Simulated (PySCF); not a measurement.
# PH (SMILES [PH]): U-wB97M-V/cc-pVTZ

Aim: the energy change on altering one bond length of PH at U-wB97M-V/cc-pVTZ, from 2 runs. The job is set up through a Python script.

Program for the calculation: PySCF 2.14.0.

6 further runs of the same task are left out: 6 set aside as unsound or not needed. Runs told in other sessions of the task aren't counted.

## 1. Starting point

PH: 2 atoms, total charge 0, spin state triplet. As SMILES, `[PH]`. Geometry: relaxed at GFN2-xTB.

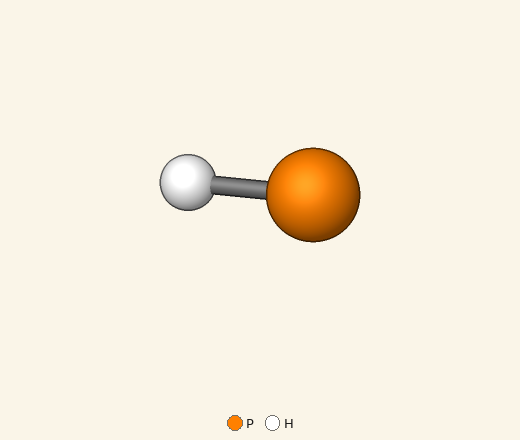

The structure, seen from a chosen angle (phosphorus orange, hydrogen white).

## 2. A single-point energy at U-wB97M-V/cc-pVTZ

File job.py:

```python
from pyscf import gto, dft

mol = gto.M(
    atom='''
P    0.000000   0.000000   0.000000
H    0.000000   0.000000   1.399070
''',
    spin=2,
    max_memory=1860,
    verbose=3,
    basis='cc-pvtz',
)

myscf = dft.UKS(mol)
myscf.xc = 'wb97m-v'
myscf.conv_tol = 1e-10
myscf.grids.level = 5
myscf.nlcgrids.level = 1
myscf.kernel()
if not myscf.converged:
    myscf = myscf.newton().run(myscf.mo_coeff, myscf.mo_occ)

energy = myscf.e_tot
print('E(%s) = %.9f' % ('WB97M-V', energy))
```

Launch:

```bash
$ OMP_NUM_THREADS=1 python job.py
```

The program printed:

```text
WARN: HOMO -0.195315091870401 >= LUMO -0.195315091870406

converged SCF energy = -341.860743431721  <S^2> = 2.0037238  2S+1 = 3.0024815
E(WB97M-V) = -341.860743432
```

It took 11 s on 1 thread of Arm Neoverse V1, shared host; peak memory 0.28 GiB.

## 3. The distorted shape, same level

File run.py:

```python
from pyscf import gto, dft

mol = gto.Mole()
mol.atom = '''
P        0.000000       0.000000      -0.209830
H        0.000000       0.000000       1.399070
'''
mol.verbose = 3
mol.max_memory = 1860
mol.basis = 'cc-pvtz'
mol.spin = 2
mol.build()

calc0 = dft.UKS(mol, xc='wb97m-v')
calc0.grids.level = 5
calc0.nlcgrids.level = 1
calc0.conv_tol = 1e-10
calc0.kernel()
if not calc0.converged:
    calc0 = calc0.newton().run(calc0.mo_coeff, calc0.mo_occ)

energy = calc0.e_tot
print('E(%s) = %.9f' % ('WB97M-V', energy))
```

Launch:

```bash
$ OMP_NUM_THREADS=1 python run.py
```

The program printed:

```text
WARN: HOMO -0.190999472946462 >= LUMO -0.190999472946468

converged SCF energy = -341.851357543701  <S^2> = 2.0047788  2S+1 = 3.0031842
E(WB97M-V) = -341.851357544
```

It took 11 s on 1 thread of Arm Neoverse V1, shared host; peak memory 0.28 GiB.

## 4. Outcome

Level: U-wB97M-V/cc-pVTZ.

| quantity | value |
| --- | --- |
| first shape: total energy | -341.86074 Eh |
| first shape: dipole moment | 0.46 D |
| first shape: HOMO energy (highest over α and β) | -9.20 eV |
| first shape: LUMO energy (lowest over α and β) | -0.94 eV |
| first shape: ⟨S²⟩ | 2.004 |
| distorted shape: total energy | -341.85136 Eh |
| distorted shape: dipole moment | 0.16 D |
| distorted shape: HOMO energy (highest over α and β) | -9.25 eV |
| distorted shape: LUMO energy (lowest over α and β) | -0.99 eV |
| distorted shape: ⟨S²⟩ | 2.005 |
| energy change with the P1–H2 bond stretched from 1.399 to 1.609 Å | 0.255 eV |

**Reading.** With the P1–H2 bond stretched from 1.399 to 1.609 Å the energy rises by 0.26 eV (24.6 kJ/mol). The first shape isn't relaxed at this level, so the change isn't measured from a minimum.
